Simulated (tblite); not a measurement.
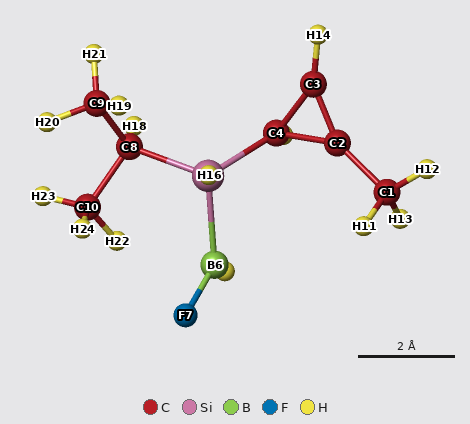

**Figure 1.** The input geometry (ball-and-stick view, seen at a tilt; atoms are numbered from 1 in the order of the input).

## Geometry relaxation of C7H14BFSi

The run: geometry relaxation of C7H14BFSi. Method and program: GFN2-xTB geometry optimisation, gas phase (tblite 0.8.0).

It belongs to a series of runs on one base structure; here: H on Si replaced by iPr.

## Input file
```
{"job": {"kind": "relax", "xc": "GFN2-xTB", "basis": "xTB"}, "charge": 0, "multiplicity": 1}
C      3.708100    -0.324500     0.089900
C      2.548700     0.409200     0.715000
C      1.923100     0.963500     1.747400
C      1.212400     1.020100     0.433800
Si    -0.063800    -0.243200    -0.014900
B      0.223200    -0.639700    -1.920900
F     -0.221100    -1.893000    -2.465600
C     -1.801700     0.450500     0.072700
C     -2.510400     0.007900     1.309700
C     -2.546200    -0.211400    -1.103300
H      3.342800    -1.352400    -0.173100
H      4.520300    -0.402600     0.800200
H      3.981900     0.205300    -0.843900
H      1.932700     1.212400     2.815500
H      1.286400     1.962000    -0.166000
H      0.040100    -1.486300     0.756300
H      0.378400     0.300100    -2.621400
H     -1.816800     1.523700    -0.060600
H     -1.983500    -0.826600     1.817300
H     -3.493300    -0.440900     0.998600
H     -2.705200     0.857600     1.990100
H     -1.901400     0.021300    -1.986400
H     -3.527100     0.232200    -1.217200
H     -2.539300    -1.325400    -0.966000
```

The first line tells a small driver script what to run in tblite; the rest is the geometry in Å.

Machine: 1 CPU thread, shared host.

Command:
```bash
OMP_NUM_THREADS=1 python <driver script> task.json out
```

## The program's output
```
step      E/eV     max force
  0    -808.30142    3.042
  1    -808.74127    1.533
  2    -808.87795    1.824
  3    -808.95884    1.221
  4    -809.02839    0.754
  5    -809.07417    0.629
  6    -809.12521    0.411
  7    -809.14881    0.380
  8    -809.17313    0.344
  9    -809.18997    0.313
 10    -809.20500    0.248
 11    -809.21734    0.236
 12    -809.22710    0.209
 13    -809.23384    0.165
 14    -809.23858    0.170
 15    -809.24231    0.130
 16    -809.24622    0.141
 17    -809.25048    0.143
 18    -809.25465    0.160
 19    -809.25867    0.165
 20    -809.26298    0.191
 21    -809.26789    0.196
 22    -809.27319    0.166
 23    -809.27803    0.144
 24    -809.28197    0.128
 25    -809.28556    0.140
 26    -809.28942    0.140
 27    -809.29385    0.161
 28    -809.29912    0.166
 29    -809.30499    0.164
 30    -809.31075    0.154
 31    -809.31605    0.173
 32    -809.32152    0.171
 33    -809.32889    0.232
 34    -809.33965    0.295
 35    -809.35215    0.270
 36    -809.36128    0.277
 37    -809.35542    0.520
 38    -809.37348    0.184
 39    -809.37827    0.179
 40    -809.38944    0.185
 41    -809.39631    0.156
 42    -809.40311    0.203
 43    -809.40821    0.181
 44    -809.41201    0.144
 45    -809.41670    0.143
 46    -809.41987    0.134
 47    -809.42219    0.120
 48    -809.42579    0.102
 49    -809.42967    0.106
 50    -809.43382    0.136
 51    -809.43718    0.145
 52    -809.43996    0.150
 53    -809.44189    0.119
 54    -809.44406    0.121
 55    -809.44610    0.116
 56    -809.44948    0.106
 57    -809.45092    0.107
 58    -809.45356    0.090
 59    -809.45519    0.091
 60    -809.45683    0.084
 61    -809.45793    0.060
 62    -809.45878    0.063
 63    -809.45947    0.060
 64    -809.46026    0.072
 65    -809.46119    0.064
 66    -809.46223    0.072
 67    -809.46330    0.073
 68    -809.46410    0.062
 69    -809.46466    0.050
 70    -809.46512    0.039
 71    -809.46551    0.054
 72    -809.46591    0.050
 73    -809.46632    0.042
 74    -809.46672    0.043
 75    -809.46708    0.040
 76    -809.46742    0.040
 77    -809.46774    0.032
 78    -809.46801    0.033
 79    -809.46828    0.039
 80    -809.46859    0.042
 81    -809.46900    0.042
 82    -809.46955    0.051
 83    -809.47028    0.057
 84    -809.47121    0.060
 85    -809.47229    0.069
 86    -809.47337    0.063
 87    -809.47425    0.064
 88    -809.47500    0.070
 89    -809.47571    0.068
 90    -809.47640    0.060
 91    -809.47700    0.057
 92    -809.47757    0.074
 93    -809.47810    0.070
 94    -809.47888    0.048
 95    -809.47941    0.046
 96    -809.47999    0.043
 97    -809.48042    0.043
 98    -809.48085    0.039
 99    -809.48127    0.036
100    -809.48166    0.030
101    -809.48196    0.056
102    -809.48222    0.034
103    -809.48250    0.033
104    -809.48280    0.041
105    -809.48298    0.081
106    -809.48321    0.041
107    -809.48351    0.063
108    -809.48398    0.067
109    -809.48434    0.042
110    -809.48463    0.031
111    -809.48482    0.027
112    -809.48498    0.033
113    -809.48514    0.029
114    -809.48530    0.030
115    -809.48548    0.031
116    -809.48571    0.046
117    -809.48602    0.050
118    -809.48643    0.053
119    -809.48691    0.051
120    -809.48743    0.056
121    -809.48804    0.068
122    -809.48890    0.074
123    -809.48997    0.082
124    -809.49117    0.072
125    -809.49185    0.140
126    -809.49273    0.074
127    -809.49332    0.053
128    -809.49411    0.039
129    -809.49442    0.039
130    -809.49480    0.033
131    -809.49499    0.021
132    -809.49514    0.025
133    -809.49528    0.027
134    -809.49548    0.039
135    -809.49574    0.046
136    -809.49602    0.034
137    -809.49630    0.034
138    -809.49656    0.030
139    -809.49687    0.032
140    -809.49714    0.038
141    -809.49753    0.044
142    -809.49780    0.034
143    -809.49801    0.036
144    -809.49820    0.041
145    -809.49851    0.041
146    -809.49895    0.049
147    -809.49940    0.040
148    -809.49987    0.054
149    -809.50035    0.063
150    -809.50089    0.048
151    -809.50140    0.038
152    -809.50180    0.042
153    -809.50210    0.041
154    -809.50241    0.045
155    -809.50272    0.038
156    -809.50300    0.033
157    -809.50320    0.029
158    -809.50336    0.027
159    -809.50348    0.024
160    -809.50359    0.019
161    -809.50368    0.017
162    -809.50375    0.020
163    -809.50381    0.020
164    -809.50385    0.017
165    -809.50391    0.017
166    -809.50399    0.019
167    -809.50407    0.019
168    -809.50414    0.015
169    -809.50419    0.013
170    -809.50424    0.014
171    -809.50427    0.014
172    -809.50430    0.011
173    -809.50432    0.006
```

## Trajectory as extended XYZ (Å, eV, eV/Å), 4 of the 174 frames kept, from step=0 to step=173
```
24
Properties=species:S:1:pos:R:3:forces:R:3 step=0 energy=-808.30142
C     3.7081   -0.3245    0.0899   -1.6490   0.0920  -0.0950
C     2.5487    0.4092    0.7150    0.6650   0.1780   1.6100
C     1.9231    0.9635    1.7474    1.6660  -0.6330  -0.1210
C     1.2124    1.0201    0.4338    0.2400   0.8960  -0.6430
Si   -0.0638   -0.2432   -0.0149    0.6410  -0.7370  -0.6880
B     0.2232   -0.6397   -1.9209   -1.5100  -1.8420  -0.9100
F    -0.2211   -1.8930   -2.4656    1.2270   2.6630   0.8100
C    -1.8017    0.4505    0.0727   -0.4470  -0.7230  -0.7300
C    -2.5104    0.0079    1.3097   -1.4100  -0.5460   1.1200
C    -2.5462   -0.2114   -1.1033    1.4730  -0.0070  -0.5100
H     3.3428   -1.3524   -0.1731    0.3850   0.8330   0.1260
H     4.5203   -0.4026    0.8002    0.1750   0.0680  -0.1240
H     3.9819    0.2053   -0.8439    0.0590  -0.3940   0.5960
H     1.9327    1.2124    2.8155   -0.1550  -0.1820  -1.1660
H     1.2864    1.9620   -0.1660   -0.3820  -0.4190   0.5080
H     0.0401   -1.4863    0.7563   -0.0120  -0.0030   0.4290
H     0.3784    0.3001   -2.6214    0.1990  -0.6590  -0.4810
H    -1.8168    1.5237   -0.0606   -0.1310   0.2690   0.0280
H    -1.9835   -0.8266    1.8173   -0.2920   0.7820  -0.0140
H    -3.4933   -0.4409    0.9986    0.6010   0.5960   0.5750
H    -2.7052    0.8576    1.9901    0.1570  -0.7090  -0.0930
H    -1.9014    0.0213   -1.9864   -0.9640  -0.3380   0.1490
H    -3.5271    0.2322   -1.2172   -0.1750  -0.3610  -0.1360
H    -2.5393   -1.3254   -0.9660   -0.3620   1.1760  -0.2390
24
Properties=species:S:1:pos:R:3:forces:R:3 step=58 energy=-809.45356
C     3.8087   -0.1331    0.2110    0.0020  -0.0060   0.0120
C     2.5662    0.3911    0.7810   -0.0020   0.0020   0.0480
C     1.8035    0.7470    1.7661    0.0110   0.0410  -0.0150
C     1.1878    0.8805    0.3882    0.0330  -0.0450  -0.0300
Si   -0.1032   -0.3532   -0.2655    0.0230  -0.0520  -0.0330
B     0.3357   -0.7763   -2.1474    0.0290  -0.0190   0.0090
F     0.4963   -2.0393   -2.4941    0.0030   0.0090  -0.0510
C    -1.8758    0.3706   -0.0390    0.0270  -0.0030   0.0320
C    -2.4051    0.1358    1.3726   -0.0060   0.0130   0.0710
C    -2.8342   -0.2104   -1.0753   -0.0020  -0.0190  -0.0120
H     3.6304   -1.1234   -0.2079   -0.0440  -0.0220  -0.0380
H     4.5857   -0.2125    0.9683    0.0170   0.0230   0.0460
H     4.1576    0.5123   -0.5949   -0.0070   0.0150  -0.0030
H     1.6138    0.8860    2.8009    0.0190   0.0060  -0.0050
H     1.1522    1.8852   -0.0431   -0.0560  -0.0130   0.0690
H    -0.0234   -1.5306    0.6343   -0.0020   0.0380  -0.0260
H     0.5653   -0.0175   -3.0241   -0.0490  -0.0190   0.0240
H    -1.8345    1.4534   -0.1965    0.0060   0.0070  -0.0150
H    -2.5066   -0.9286    1.5801   -0.0010   0.0510  -0.0560
H    -3.3815    0.6046    1.5062    0.0380  -0.0340  -0.0200
H    -1.7220    0.5564    2.1077   -0.0190   0.0030  -0.0210
H    -2.5089    0.0512   -2.0798   -0.0130   0.0070  -0.0490
H    -3.8455    0.1654   -0.9318   -0.0350   0.0610   0.0140
H    -2.8742   -1.2949   -1.0093    0.0270  -0.0430   0.0510
24
Properties=species:S:1:pos:R:3:forces:R:3 step=115 energy=-809.48548
C     3.8570   -0.0357    0.3002   -0.0060  -0.0110  -0.0010
C     2.5408    0.3280    0.8266   -0.0250   0.0130   0.0130
C     1.7052    0.5572    1.7901    0.0080   0.0080  -0.0060
C     1.1529    0.7410    0.3912   -0.0080  -0.0050   0.0040
Si   -0.1031   -0.4787   -0.3612   -0.0250   0.0060  -0.0030
B     0.2898   -0.8035   -2.2694    0.0060   0.0220  -0.0040
F     0.8116   -1.9553   -2.6460    0.0020   0.0050  -0.0040
C    -1.8246    0.3516   -0.1054   -0.0080   0.0050  -0.0080
C    -2.2802    0.3036    1.3502    0.0090  -0.0050  -0.0130
C    -2.8963   -0.2623   -1.0032    0.0060  -0.0110   0.0000
H     3.7706   -0.9371   -0.3066    0.0020  -0.0210  -0.0140
H     4.5622   -0.2142    1.1103    0.0050  -0.0040  -0.0050
H     4.2395    0.7606   -0.3396   -0.0070   0.0010   0.0090
H     1.4530    0.6047    2.8189    0.0150   0.0030   0.0240
H     1.0496    1.7728    0.0438   -0.0070   0.0000   0.0110
H    -0.0667   -1.6891    0.4912   -0.0050   0.0160  -0.0050
H     0.1470   -0.0404   -3.1599    0.0030  -0.0160   0.0070
H    -1.7273    1.4066   -0.3861    0.0030   0.0000  -0.0030
H    -2.4123   -0.7264    1.6730    0.0060  -0.0100  -0.0020
H    -3.2318    0.8208    1.4733    0.0220   0.0090   0.0140
H    -1.5447    0.7708    1.9993   -0.0020   0.0170  -0.0120
H    -2.6012   -0.2132   -2.0501   -0.0050  -0.0020   0.0050
H    -3.8443    0.2642   -0.8897    0.0090  -0.0160   0.0010
H    -3.0581   -1.3066   -0.7435    0.0030  -0.0050  -0.0060
24
Properties=species:S:1:pos:R:3:forces:R:3 step=173 energy=-809.50432
C     3.7878   -0.1232    0.2772    0.0000  -0.0020  -0.0010
C     2.4951    0.2379    0.8605   -0.0010  -0.0020  -0.0010
C     1.6704    0.3793    1.8496    0.0020  -0.0010   0.0030
C     1.1133    0.7223    0.4825   -0.0020   0.0010   0.0040
Si   -0.1209   -0.4189   -0.4156    0.0030  -0.0020   0.0020
B     0.4090   -0.5992   -2.3109    0.0010  -0.0010   0.0040
F     1.2729   -1.5357   -2.6562   -0.0010   0.0000   0.0040
C    -1.8647    0.3574   -0.1940    0.0040   0.0010  -0.0050
C    -2.2168    0.5591    1.2763   -0.0010   0.0000  -0.0050
C    -2.9331   -0.4885   -0.8819    0.0030   0.0010   0.0030
H     3.6433   -0.8953   -0.4792   -0.0050  -0.0030  -0.0010
H     4.4700   -0.4909    1.0420    0.0020   0.0020  -0.0030
H     4.2346    0.7428   -0.2127   -0.0030   0.0050   0.0010
H     1.4301    0.3259    2.8815   -0.0010  -0.0020   0.0000
H     1.0229    1.7861    0.2472    0.0050   0.0010  -0.0010
H    -0.1215   -1.6870    0.3499    0.0020   0.0040  -0.0020
H     0.0845    0.0911   -3.2116   -0.0010  -0.0010  -0.0050
H    -1.8658    1.3431   -0.6733    0.0000   0.0010   0.0030
H    -2.2345   -0.3954    1.7968    0.0020  -0.0040  -0.0030
H    -3.1978    1.0216    1.3809   -0.0050   0.0020   0.0030
H    -1.4829    1.1979    1.7603   -0.0010  -0.0030  -0.0020
H    -2.7215   -0.5869   -1.9453   -0.0030  -0.0040   0.0040
H    -3.9189   -0.0381   -0.7685    0.0000   0.0020  -0.0050
H    -2.9668   -1.4857   -0.4480   -0.0010   0.0020   0.0020
```

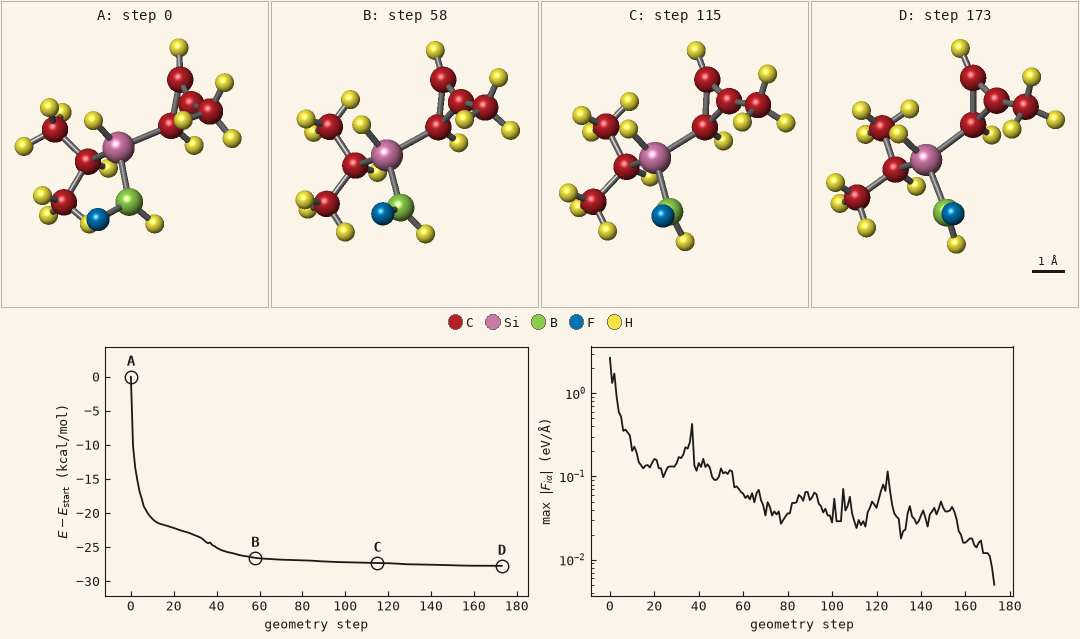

**Figure 2.** Frames of the relaxation (ball-and-stick view, seen at a tilt) above the curves, on which the letters mark them (steps are counted from 0).

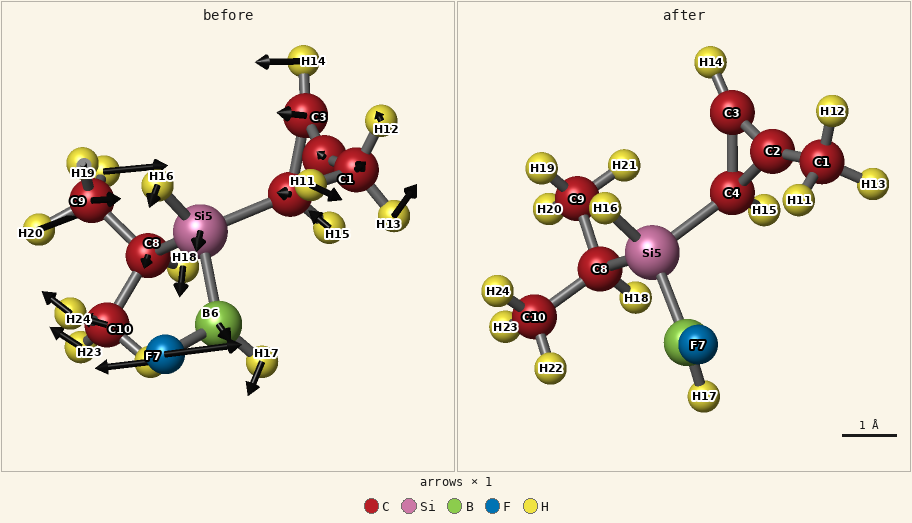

**Figure 3.** Before (left) and after (right) the relaxation, at one scale (ball-and-stick view, seen at a tilt). The black arrows give the displacements, at true length. The largest move after the best rigid fit is that of F7, 1.55 Å. By element the largest moves are F 1.55 Å, H 1.52 Å, C 0.63 Å, Si 0.44 Å, B 0.43 Å. Distances before and after: B6–F7 1.437 → 1.320 Å, C4–Si5 1.851 → 1.906 Å, Si5–C8 1.873 → 1.922 Å, C1–C2 1.508 → 1.463 Å. Among the angles that change: Si5–B6–H17 115.6° → 127.2°, C2–C4–Si5 112.5° → 121.2°, B6–Si5–C8 104.8° → 113.0°. The energy falls by 27.7 kcal/mol in 173 geometry steps. Largest force component: 2.7 eV/Å at the start, 0.005 eV/Å at the end. (Atoms are counted from 1 in the order of the input.)

## Key numbers

```csv
quantity,value
outcome,converged
total energy,−809.5043 eV
wall time,2 s
peak memory,0.17 GiB
```

Hardware: one thread of Arm Neoverse V1. The machine was shared with other jobs.
